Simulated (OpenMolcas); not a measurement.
**NH2 (SMILES [NH2]), step by step**

Aim: a series of 9 runs (ROHF/pcseg-0, CASSCF(7,6)/pcseg-0, CASPT2(7,6)/pcseg-0, CASPT2[IPEA 0](7,6)/pcseg-0, SC-NEVPT2(7,6)/pcseg-0, PC-NEVPT2(7,6)/pcseg-0, MC-PDFT[tPBE](7,6)/pcseg-0, MRCI(7,6)/pcseg-0, and more) of NH2. 

The results are computed with OpenMolcas 26.06.

### Step 1. The system as given

NH2 has 3 atoms, charge 0, and is taken as a doublet. As SMILES, `[NH2]`. The N1–H2 distance was set to 2.028 Å, away from the relaxed value. At this shape a bond of the SMILES string is far longer than usual.

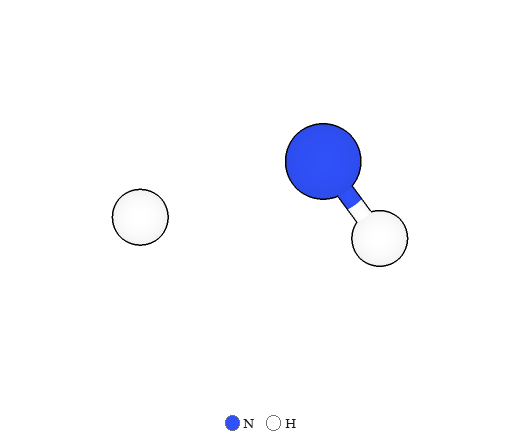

The structure, seen from a chosen angle (nitrogen blue, hydrogen white).

### Step 2. The energy at ROHF/pcseg-0 (run 1)

step1.input

```
&GATEWAY
  BASLIB
  $CurrDir
  COORD
  3
  angstrom
  N        0.458784      -1.184706       0.128089
  H        0.155580       0.820260       0.174790
  H       -0.311156      -1.640536      -0.349571
  BASIS
  pcseg-0
  GROUP
  NoSym

&SEWARD

&SCF
  UHF
  SPIN
  2
  PRORBITALS
  1 1

&RASSCF
  FILEORB
  $Project.UnaOrb
  SPIN
  2
  NACTEL
  1 0 0
  INACTIVE
  4
  RAS2
  1
  OUTORBITALS
  Canonical
  ORBLISTING
  Nothing
```

The basis set pcseg-0 is read from a file made from the Basis Set Exchange's data (not shown).

Run with:

```
$ export MOLCAS_MEM=1860
$ pymolcas step1.input > step1.log
```

The program printed:

```text
--- Start Module: gateway ---
[...]
--- Stop Module: gateway /rc=_RC_ALL_IS_WELL_ ---
[...]
      Basis functions           13
[...]
--- Start Module: scf ---
[...]
       Convergence after  18 Iterations
[...]
::    Total SCF energy                                -55.3035093425
[...]
      Total spin, S                                     0.8760202272
[...]
--- Stop Module: scf /rc=_RC_ALL_IS_WELL_ ---
--- Start Module: rasscf ---
[...]
      Number of active orbitals                  1
[...]
      Spin quantum number                      0.5
[...]
      Active orbitals                            1
[...]
      Number of CSFs                             1
[...]
      Number of root(s) required                 1
[...]
      Convergence after 13 iterations
[...]
      printout of CI-coefficients larger than  0.05 for root  1
      energy=     -55.213206
      conf/sym  1     Coeff  Weight
             1  u   1.00000 1.00000
      Natural orbitals and occupation numbers for root  1
      sym 1:   1.000000
      ************************************************************************************************************************
      *                                                    Final results                                                     *
[...]
::    RASSCF root number  1 Total energy:    -55.21320631
[...]
      Total electronic charge=    9.000000
      Total            charge=   -0.000000
[...]
      Dipole Moment (debye):
      Origin of the operator (angstrom)=    0.3913   -1.0872    0.1010
                   X= -1.6368E+00               Y= -4.5582E-01               Z= -9.6028E-01           Total=  1.9517E+00
      Quadrupole Moment (debye*angstrom):
[...]
--- Stop Module: rasscf /rc=_RC_ALL_IS_WELL_ ---
[...]
```

Run time: 3.9 s. Hardware: 1 thread of AMD EPYC 7R43 (Zen 3), shared host; peak memory 0.37 GiB.

### Step 3. A single-point energy at CASSCF(7,6)/pcseg-0 (run 2)

step2.input

```
&gateway
baslib=$CurrDir
coord
3
angstrom
N        0.458784      -1.184706       0.128089
H        0.155580       0.820260       0.174790
H       -0.311156      -1.640536      -0.349571
basis=pcseg-0
group=NoSym
&seward
&rasscf
fileorb=$CurrDir/step1.RasOrb
spin=2
nactel=7 0 0
inactive=1
ras2=6
orblisting=Nothing
orbappear=Compact
```

The basis set pcseg-0 is read from a file made from the Basis Set Exchange's data (not shown).

Run with:

```
$ export MOLCAS_MEM=1860
$ pymolcas step2.input > step2.log
```

The program printed:

```text
--- Start Module: gateway ---
[...]
--- Stop Module: gateway /rc=_RC_ALL_IS_WELL_ ---
--- Start Module: seward ---
[...]
      Basis functions           13
--- Stop Module: seward /rc=_RC_ALL_IS_WELL_ ---
[...]
--- Start Module: rasscf ---
[...]
      Number of active orbitals                  6
[...]
      Spin quantum number                      0.5
[...]
      Active orbitals                            6
[...]
      Number of CSFs                           210
[...]
      Number of root(s) required                 1
[...]
      Convergence after 10 iterations
[...]
      printout of CI-coefficients larger than  0.05 for root  1
      energy=     -55.338394
      conf/sym  111111     Coeff  Weight
             1  222u00   0.85152 0.72509
             5  22udu0  -0.25700 0.06605
             6  22uud0  -0.14780 0.02184
            32  220u20   0.41351 0.17099
            61  202u02   0.08586 0.00737
      Natural orbitals and occupation numbers for root  1
      sym 1:   1.997163   1.975676   1.561467   1.000000   0.439553   0.026140
      ************************************************************************************************************************
      *                                                    Final results                                                     *
[...]
::    RASSCF root number  1 Total energy:    -55.33839414
[...]
      Total electronic charge=    9.000000
      Total            charge=   -0.000000
[...]
      Dipole Moment (debye):
      Origin of the operator (angstrom)=    0.3913   -1.0872    0.1010
                   X= -1.4795E+00               Y= -6.6237E-01               Z= -8.9492E-01           Total=  1.8516E+00
      Quadrupole Moment (debye*angstrom):
[...]
--- Stop Module: rasscf /rc=_RC_ALL_IS_WELL_ ---
[...]
```

Wall time 2.8 s (1 thread of AMD EPYC 7R43 (Zen 3), shared host); peak memory 0.36 GiB.

Runs 3 to 8 aren't shown in full; the table further down has their settings and results.

### Step 4. A single-point energy at MRACPF(7,6)/pcseg-0 (run 9)

step9.inp

```
>>> EXPORT MOLCAS_PRINT=2

&GATEWAY
  BasLib = $CurrDir
  Coord
  3
  angstrom
  N        0.458784      -1.184706       0.128089
  H        0.155580       0.820260       0.174790
  H       -0.311156      -1.640536      -0.349571
  Basis = pcseg-0
  Group = NoSym

&SEWARD

&RASSCF
  FileOrb = $CurrDir/step2.RasOrb
  Spin = 2
  Nactel = 7 0 0
  Inactive = 1
  Ras2 = 6
  OrbListing = Nothing
  OrbAppear = Compact

&MOTRA
  LumOrb
  Frozen = 1

&GUGA
  Electrons = 7
  Spin = 2
  Inactive = 0
  Active = 6
  CIAll = 1

&MRCI
  ACPF
```

The basis set pcseg-0 is read from a file made from the Basis Set Exchange's data (not shown).

Run with:

```
$ export MOLCAS_MEM=1860
$ pymolcas step9.inp > step9.log
```

The program printed:

```text
--- Start Module: gateway ---
[...]
      Basis functions           13
[...]
      Number of active orbitals                  6
[...]
      Spin quantum number                      0.5
[...]
      Active orbitals                            6
[...]
      Number of CSFs                           210
[...]
      Number of root(s) required                 1
[...]
      Convergence after  4 iterations
[...]
      printout of CI-coefficients larger than  0.05 for root  1
      energy=     -55.338394
      conf/sym  111111     Coeff  Weight
             1  222u00  -0.85152 0.72509
             5  22udu0   0.25700 0.06605
             6  22uud0   0.14780 0.02184
            32  220u20  -0.41351 0.17099
            61  202u02  -0.08585 0.00737
      Natural orbitals and occupation numbers for root  1
      sym 1:   1.997163   1.975676   1.561468   1.000000   0.439553   0.026140
      ************************************************************************************************************************
      *                                                    Final results                                                     *
[...]
::    RASSCF root number  1 Total energy:    -55.33839414
[...]
      Dipole Moment (debye):
      Origin of the operator (angstrom)=    0.3913   -1.0872    0.1010
                   X= -1.4795E+00               Y= -6.6237E-01               Z= -8.9493E-01           Total=  1.8517E+00
      Quadrupole Moment (debye*angstrom):
[...]
       USE THE DEFAULT ACPF G-VALUE GFAC=  0.28571428571428570
[...]
    MR ACPF CALCULATION.
[...]
            REFERENCE CI ENERGY:   -55.33839414
[...]
        ACPF CORRELATION ENERGY:    -0.04877818
                    ACPF ENERGY:   -55.38717232
[...]
      Total electronic charge=    9.000000
      Total            charge=    0.000000
[...]
  ACPF State   1     Total energy:    -55.38717232
[...]
```

Run time: 3 s. Hardware: 1 thread of AMD EPYC 7R43 (Zen 3), shared host; peak memory 0.37 GiB.

### Step 5. All runs side by side

```tsv
run	level	active rule	inactive	energy (Eh)	dipole moment (D) of the reference	wall time
1	ROHF/pcseg-0	–	–	-55.213206	1.95	3.9 s
2	CASSCF(7,6)/pcseg-0	full valence	1	-55.338394	1.85	2.8 s
3	CASPT2(7,6)/pcseg-0	full valence	1	-55.381175	1.85	2.6 s
4	CASPT2[IPEA 0](7,6)/pcseg-0	full valence	1	-55.382458	1.85	2.9 s
5	SC-NEVPT2(7,6)/pcseg-0	full valence	1	-55.376810	1.85	3.6 s
6	PC-NEVPT2(7,6)/pcseg-0	full valence	1	-55.377666	1.85	3.3 s
7	MC-PDFT[tPBE](7,6)/pcseg-0	full valence	1	-55.512184	1.85	3 s
8	MRCI(7,6)/pcseg-0	full valence	1	-55.386561	1.85	3.3 s
9	MRACPF(7,6)/pcseg-0	full valence	1	-55.387172	1.85	3 s
```

### Step 6. Summary of results

```
                                                  quantity         value
                  run 9, MRACPF(7,6)/pcseg-0: total energy  -55.38717 Eh
run 9, MRACPF(7,6)/pcseg-0: dipole moment (CASSCF density)        1.85 D
```

Below the ROHF energy at the same shape and in the same basis (pcseg-0): CASSCF(7,6) -125.2 mEh; CASPT2(7,6) -168.0 mEh; CASPT2[IPEA 0](7,6) -169.3 mEh; SC-NEVPT2(7,6) -163.6 mEh; PC-NEVPT2(7,6) -164.5 mEh; MRCI(7,6) -173.4 mEh. Active-space methods hold only the correlation inside their space unless a perturbation or CI step follows. All runs together took 28 s, the longest 3.9 s.
